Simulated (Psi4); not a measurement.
**C3H3N (SMILES [H]/N=C\C#C): B3LYP/d-aug-cc-pVTZ (density fitting, sweep point 10)**

What is the vertical ionisation energy of C3H3N at B3LYP/d-aug-cc-pVTZ (density fitting, sweep point 10)? 

The results are computed with Psi4 1.11.

## 1. The structure to begin with

The species is C3H3N (7 atoms), meant as a singlet with charge 0. SMILES: `[H]/N=C\C#C`. Geometry: relaxed at PBE0-D4/def2-TZVP.

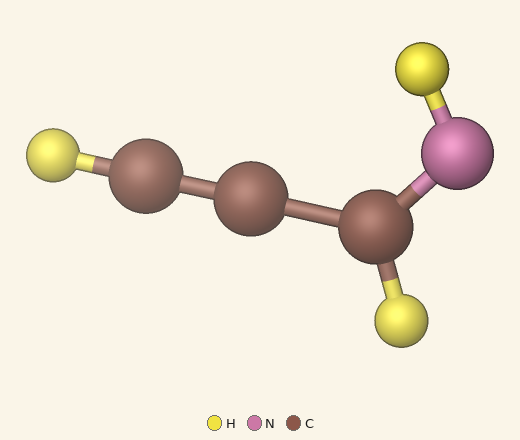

Viewed from a chosen angle; hydrogen yellow, nitrogen pink, carbon brown.

## 2. The energy at B3LYP/d-aug-cc-pVTZ (density fitting, sweep point 10)

Contents of run.py:

```python
import psi4

psi4.set_memory(1600000000)
psi4.set_num_threads(1)
psi4.set_output_file('c3h3n.out', False)

m = psi4.geometry("""
0 1
H      0.042980    -1.921630     0.276790
N      0.571870    -1.414880     0.988450
C      0.520410    -0.165300     0.774280
C     -0.170650     0.476280    -0.301020
C     -0.748370     1.024920    -1.201350
H      1.046470     0.497080     1.464630
H     -1.262700     1.503530    -2.001770
units angstrom
symmetry c1
""")

psi4.set_options({
    'basis': 'd-aug-cc-pVTZ',
    'puream': True,
    'scf_type': 'df',
    'dft_radial_points': 99,
    'dft_spherical_points': 590,
})

E = psi4.energy("b3lyp")
print('E =', round(E, 9))
```

Run with:

```
$ python run.py
```

c3h3n.out:

```text
[...]
  Running in c1 symmetry.
[...]
  Nuclear repulsion =   90.646063276904499
[...]
  Multiplicity = 1
[...]
  Nalpha       = 14
  Nbeta        = 14
[...]
    Number of basis functions: 344
[...]
   @DF-RKS iter   1:  -170.49273797827996   -4.54139e-01   2.49852e-03 ADIIS/DIIS
[...]
   @DF-RKS iter   9:  -170.84701107395244   -8.79929e-08   2.88168e-07 DIIS
[...]
    Orbital Energies [Eh]
    ---------------------
    Doubly Occupied:
       1A    -14.328618     2A    -10.253266     3A    -10.204070
       4A    -10.201507     5A     -0.932182     6A     -0.784463
       7A     -0.669669     8A     -0.571096     9A     -0.529664
      10A     -0.462379    11A     -0.385490    12A     -0.315983
      13A     -0.296876    14A     -0.292653
[...]
  @DF-RKS Final Energy:  -170.84701107395244
   => Energetics <=
    Nuclear Repulsion Energy =             90.6460632769044992
    One-Electron Energy =                -408.4332958025867129
    Two-Electron Energy =                 166.5324316387123815
    DFT Exchange-Correlation Energy =     -19.5922101869826193
    Empirical Dispersion Energy =           0.0000000000000000
    VV10 Nonlocal Energy =                  0.0000000000000000
    Total Energy =                       -170.8470110739524443
[...]
 Multipole Moments:
 ------------------------------------------------------------------------------------
     Multipole            Electronic (a.u.)      Nuclear  (a.u.)        Total (a.u.)
 ------------------------------------------------------------------------------------
 L = 1.  Multiply by 2.5417464519 to convert [e a0] to [Debye]
 Dipole X            :         -0.0548192           -0.3256763           -0.3804955
 Dipole Y            :          0.2655032            0.2743082            0.5398114
 Dipole Z            :         -0.1093702           -0.5034779           -0.6128480
 Magnitude           :                                                    0.9009749
[...]
```

On the terminal:

```text
E = -170.847011074
```

Wall time 2.3 min (1 thread of Intel Xeon at 2.70GHz, shared host); peak memory 1.3 GiB.

## 3. The doublet cation, same level

Contents of job.py:

```python
import psi4

psi4.set_memory(1600000000)
psi4.set_num_threads(1)
psi4.set_output_file('c3h3n.out', False)

mol = psi4.geometry("""
1 2
H      0.042980    -1.921630     0.276790
N      0.571870    -1.414880     0.988450
C      0.520410    -0.165300     0.774280
C     -0.170650     0.476280    -0.301020
C     -0.748370     1.024920    -1.201350
H      1.046470     0.497080     1.464630
H     -1.262700     1.503530    -2.001770
units angstrom
symmetry c1
""")

psi4.set_options({
    'reference': 'uks',
    'puream': True,
    'scf_type': 'df',
    'dft_radial_points': 99,
    'dft_spherical_points': 590,
    'maxiter': 100,
})

E, wfn = psi4.energy('b3lyp/d-aug-cc-pVTZ', return_wfn=True)
print('E =', round(E, 9))
```

Run with:

```
$ python job.py
```

c3h3n.out:

```text
[...]
  Running in c1 symmetry.
[...]
  Nuclear repulsion =   90.646063276904499
[...]
  Multiplicity = 2
[...]
  Nalpha       = 14
  Nbeta        = 13
[...]
    Number of basis functions: 344
[...]
   @DF-UKS iter   1:  -170.23974121922043   -2.01142e-01   1.92491e-03 ADIIS/DIIS
[...]
   @DF-UKS iter  12:  -170.46237376716749   -5.93126e-07   5.17479e-07 DIIS
[...]
   @S^2 Observed:                7.615372372E-01
[...]
    Orbital Energies [Eh]
    ---------------------
    Alpha Occupied:
       1A    -14.668994     2A    -10.530791     3A    -10.465685
       4A    -10.457909     5A     -1.235230     6A     -1.041356
       7A     -0.934348     8A     -0.843230     9A     -0.769496
      10A     -0.745185    11A     -0.658113    12A     -0.633710
      13A     -0.560880    14A     -0.552970
    Alpha Virtual:
      15A     -0.327567    16A     -0.230305    17A     -0.171088
      18A     -0.154610    19A     -0.144562    20A     -0.122855
      21A     -0.109265    22A     -0.106992    23A     -0.097070
      24A     -0.081473    25A     -0.075375    26A     -0.072526
[...]
  @DF-UKS Final Energy:  -170.46237376716749
   => Energetics <=
    Nuclear Repulsion Energy =             90.6460632769044992
    One-Electron Energy =                -400.9073297400175306
    Two-Electron Energy =                 159.1185328495247688
    DFT Exchange-Correlation Energy =     -19.3196401535792290
    Empirical Dispersion Energy =           0.0000000000000000
    VV10 Nonlocal Energy =                  0.0000000000000000
    Total Energy =                       -170.4623737671674917
[...]
 Multipole Moments:
 ------------------------------------------------------------------------------------
     Multipole            Electronic (a.u.)      Nuclear  (a.u.)        Total (a.u.)
 ------------------------------------------------------------------------------------
 L = 1.  Multiply by 2.5417464519 to convert [e a0] to [Debye]
 Dipole X            :          0.1175074           -0.3256763           -0.2081689
 Dipole Y            :         -0.2543451            0.2743082            0.0199631
 Dipole Z            :          0.1989576           -0.5034779           -0.3045203
 Magnitude           :                                                    0.3694122
[...]
```

Standard output:

```text
E = -170.462373767
```

Run time: 5 min. Hardware: 1 thread of Intel Xeon at 2.70GHz, shared host; peak memory 1.3 GiB.

## 4. What came out

Level: B3LYP/d-aug-cc-pVTZ (density fitting, sweep point 10).

| quantity | value |
| --- | --- |
| singlet C3H3N: total energy | -170.84701 Eh |
| singlet C3H3N: dipole moment | 2.29 D |
| singlet C3H3N: HOMO energy | -7.96 eV |
| singlet C3H3N: LUMO energy | -1.89 eV |
| singlet C3H3N: HOMO–LUMO gap | 6.08 eV |
| doublet cation: total energy | -170.46237 Eh |
| doublet cation: HOMO energy (highest over α and β) | -14.71 eV |
| doublet cation: LUMO energy (lowest over α and β) | -12.98 eV |
| doublet cation: ⟨S²⟩ | 0.762 |
| vertical ionisation energy (to the doublet cation) | 10.467 eV |

In words: Removing an electron at fixed nuclei costs 10.47 eV (241 kcal/mol). −ε(HOMO) before ionisation, 7.96 eV, is 2.50 eV below this ionisation energy.
